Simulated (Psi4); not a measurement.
## Polarizability calculation of SnH$_{2}$O$_{2}$

The run: polarizability calculation of SnH$_{2}$O$_{2}$, SMILES [OH][Sn][OH]. Method and program: HF/def2-SVP, RHF, core potentials def2 (Psi4 1.11).

The geometry comes from this level: PBE0-D4/def2-TZVP.

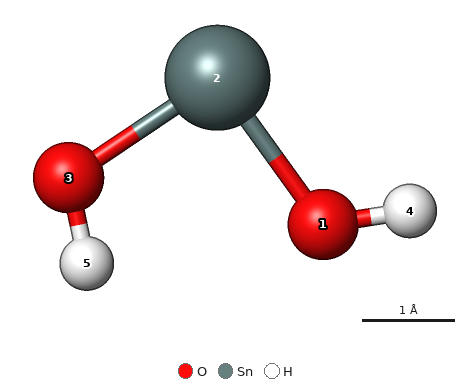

**Figure 1.** The structure as given in the input (ball-and-stick view, seen on its broad side; atoms are numbered from 1 in the order of the input). Sticks mark near contacts. Bond lengths as drawn: H–O 0.96 Å and O–Sn 1.97 to 1.99 Å.

**Input file (h2o2sn.dat)**
```
memory 1.6 GB

molecule {
  O     -0.984300     0.177800    -0.613800
  Sn    -0.153700    -0.943900     0.800900
  O      1.561800     0.002900     0.636100
  H     -1.901200    -0.005600    -0.831400
  H      1.527200     0.695100    -0.033300
  symmetry c1
}

set basis def2-SVP
set puream true
set scf_type pk

e, wfn = properties("hf", properties=['dipole_polarizabilities'], return_wfn=True)
```

Command:
```bash
psi4 -i h2o2sn.dat -o h2o2sn.out -n 1
```

**Output**
```
Psi4 1.11 release

   => Loading Basis Set <=

    Name: DEF2-SVP
    Role: ORBITAL
    Keyword: BASIS

    !!!  WARNING: ECP capability is in beta. Please check occupations closely.  !!!

         ---------------------------------------------------------
                                   SCF
                              RHF Reference
                        1 Threads,   1525 MiB Core
         ---------------------------------------------------------

  ==> Geometry <==

    Molecular point group: c1
    Full point group: C1

    Geometry (in Angstrom), charge = 0, multiplicity = 1:

       Center              X                  Y                   Z               Mass
    ------------   -----------------  -----------------  -----------------  -----------------
         O           -0.922127457982     0.889853557186    -1.234398614681    15.994914619570
         SN          -0.091527457982    -0.231846442814     0.180301385319   119.902201630000
         O            1.623972542018     0.714953557186     0.015501385319    15.994914619570
         H           -1.839027457982     0.706453557186    -1.451998614681     1.007825032230
         H            1.589372542018     1.407153557186    -0.653898614681     1.007825032230

  Running in c1 symmetry.

  Rotational constants: A =      0.32310  B =      0.23682  C =      0.13666 [cm^-1]
  Rotational constants: A =   9686.42745  B =   7099.68263  C =   4096.87298 [MHz]
  Nuclear repulsion =  127.037901285481269

  Charge       = 0
  Multiplicity = 1
  Electrons    = 40
  Nalpha       = 20
  Nbeta        = 20

  ==> Algorithm <==

  SCF Algorithm Type is PK.
  DIIS enabled.
  MOM disabled.
  Fractional occupation disabled.
  Guess Type is SAD.
  Energy threshold   = 1.00e-06
  Density threshold  = 1.00e-06
  Integral threshold = 1.00e-12

  ==> Primary Basis <==

  Basis Set: DEF2-SVP
    Blend: DEF2-SVP
    Number of shells: 28
    Number of basis functions: 64
    Number of Cartesian functions: 68
    Spherical Harmonics?: true
    Max angular momentum: 2

  Core potential: DEF2-SVP
    Number of shells: 4
    Number of ECP primitives: 18
    Number of ECP core electrons: 28
    Max angular momentum: 3

  ==> Integral Setup <==

  Using in-core PK algorithm.
   Calculation information:
      Number of atoms:                   5
      Number of AO shells:              28
      Number of primitives:             57
      Number of atomic orbitals:        68
      Number of basis functions:        64

      Integral cutoff                 1.00e-12
      Number of threads:                 1

  Performing in-core PK
  Using 4328480 doubles for integral storage.
  We computed 79411 shell quartets total.
  Whereas there are 82621 unique shell quartets.

  ==> DiskJK: Disk-Based J/K Matrices <==

    J tasked:                  Yes
    K tasked:                  Yes
    wK tasked:                  No
    Memory [MiB]:             1144
    Schwarz Cutoff:          1E-12

  Minimum eigenvalue in the overlap matrix is 3.3422438720E-02.
  Reciprocal condition number of the overlap matrix is 8.3666911143E-03.
    Using symmetric orthogonalization.

  ==> Pre-Iterations <==

  SCF Guess: Superposition of Atomic Densities via on-the-fly atomic UHF (no occupation information).

   -------------------------
    Irrep   Nso     Nmo
   -------------------------
     A         64      64
   -------------------------
    Total      64      64
   -------------------------

  ==> Iterations <==

                        Total Energy        Delta E     RMS |[F,P]|

   @RHF iter SAD:  -361.67107661495646   -3.61671e+02   0.00000e+00
   @RHF iter   1:  -363.93121445815717   -2.26014e+00   1.11839e-02 DIIS/ADIIS
   @RHF iter   2:  -364.04555373707660   -1.14339e-01   8.33534e-03 DIIS/ADIIS
   @RHF iter   3:  -364.15033044896859   -1.04777e-01   6.09324e-04 DIIS/ADIIS
   @RHF iter   4:  -364.15141003073228   -1.07958e-03   1.80051e-04 DIIS/ADIIS
   @RHF iter   5:  -364.15154588704013   -1.35856e-04   3.67297e-05 DIIS
   @RHF iter   6:  -364.15155510033219   -9.21329e-06   1.00354e-05 DIIS
   @RHF iter   7:  -364.15155596390611   -8.63574e-07   3.43499e-06 DIIS
   @RHF iter   8:  -364.15155603590642   -7.20003e-08   1.75201e-06 DIIS
   @RHF iter   9:  -364.15155604905033   -1.31439e-08   4.10100e-07 DIIS
  Energy and wave function converged.

  ==> Post-Iterations <==

    Orbital Energies [Eh]
    ---------------------

    Doubly Occupied:

       1A    -20.522968     2A    -20.518343     3A     -5.874836
       4A     -4.067625     5A     -4.062054     6A     -4.057777
       7A     -1.355475     8A     -1.347097     9A     -1.332956
      10A     -1.327970    11A     -1.321809    12A     -1.255393
      13A     -1.220949    14A     -0.674060    15A     -0.629327
      16A     -0.536136    17A     -0.486145    18A     -0.482717
      19A     -0.459317    20A     -0.362322

    Virtual:

      21A      0.032266    22A      0.100561    23A      0.150949
      24A      0.230431    25A      0.264114    26A      0.302111
      27A      0.364955    28A      0.433176    29A      0.453123
      30A      0.544963    31A      0.549888    32A      0.568590
      33A      0.657685    34A      0.788435    35A      0.905233
      36A      0.935725    37A      1.273691    38A      1.291799
      39A      1.312403    40A      1.327908    41A      1.384191
      42A      1.469537    43A      1.553022    44A      1.606349
      45A      1.728601    46A      1.743832    47A      1.911198
      48A      1.942573    49A      2.586721    50A      2.594761
      51A      3.035693    52A      3.055388    53A      3.120436
      54A      3.145205    55A      3.361071    56A      3.367432
      57A      3.372360    58A      3.408197    59A      4.140852
      60A      4.146140    61A     14.927122    62A     15.500226
      63A     15.729344    64A     52.441933

    Final Occupation by Irrep:
              A
    DOCC [    20 ]
    NA   [    20 ]
    NB   [    20 ]

  @RHF Final Energy:  -364.15155604905033

   => Energetics <=

    Nuclear Repulsion Energy =            127.0379012854812686
    One-Electron Energy =                -838.5883214871857945
    Two-Electron Energy =                 347.3988641526542551
    Total Energy =                       -364.1515560490503276

Computation Completed

Properties will be evaluated at   0.000000,   0.000000,   0.000000 [a0]

Properties computed using the HF density matrix

 Multipole Moments:

 ------------------------------------------------------------------------------------
     Multipole            Electronic (a.u.)      Nuclear  (a.u.)        Total (a.u.)
 ------------------------------------------------------------------------------------

 L = 1.  Multiply by 2.5417464519 to convert [e a0] to [Debye]
 Dipole X            :         -7.2910192            6.3334203           -0.9575989
 Dipole Y            :        -19.1436291           18.6165279           -0.5271012
 Dipole Z            :         15.0011540          -14.9107793            0.0903747
 Magnitude           :                                                    1.0968131

 ------------------------------------------------------------------------------------

         ---------------------------------------------------------
                       CPSCF Linear Response Solver
         ---------------------------------------------------------

   ==> Requested Responses <==

    Dipole polarizabilities

   ==> Coupled-Perturbed RHF Solver <==

    Maxiter             =         100
    Convergence         =   1.000E-06
    Number of equations =           3
   -----------------------------------------------------
     Iter   Residual RMS      Max RMS  Remain  Time [s]
   -----------------------------------------------------
    Guess      2.035e+00    2.055e+00       3         0
        1      8.868e-01    9.883e-01       3         0
        2      3.188e-01    3.213e-01       3         0
        3      9.089e-02    9.469e-02       3         0
        4      2.821e-02    3.093e-02       3         1
        5      1.279e-02    1.374e-02       3         1
        6      4.148e-03    4.481e-03       3         1
        7      1.348e-03    1.467e-03       3         1
        8      2.996e-04    3.217e-04       3         1
        9      9.690e-05    1.080e-04       3         1
       10      2.262e-05    2.369e-05       3         1
       11      5.715e-06    6.370e-06       3         1
       12      1.318e-06    1.594e-06       3         1
       13      2.571e-07    2.718e-07       0         1
   -----------------------------------------------------

    Solver has converged.

   ==> Response Properties <==

    => Dipole polarizabilities <=

              X          Y          Z
    ----- ---------- ---------- ----------
      X     42.50420    0.67435    3.25657
      Y      0.67435   36.14374   -2.34088
      Z      3.25657   -2.34088   36.96714

	total time  =          2 seconds =       0.03 minutes

    Psi4 run time: 0:00:02.58
```

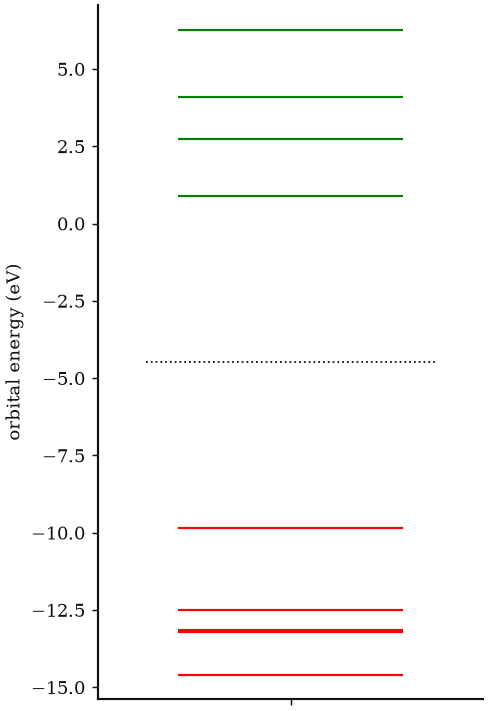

**Figure 2.** Orbital energies near the frontier; the dotted line parts filled from empty levels, and levels within 0.02 eV of each other stand side by side. Highest filled −9.86 eV, lowest empty 0.88 eV, 10.74 eV apart.

**Key numbers**

```tsv
quantity	value
outcome	converged
total energy	−364.151556 hartree
basis functions	64
HOMO	−9.86 eV
LUMO	0.88 eV
dipole moment	2.79 D
hardware	1 thread of AMD EPYC (Zen 3), 16 GiB of memory available, shared host
wall time	3.9 s
peak memory	0.22 GiB
```
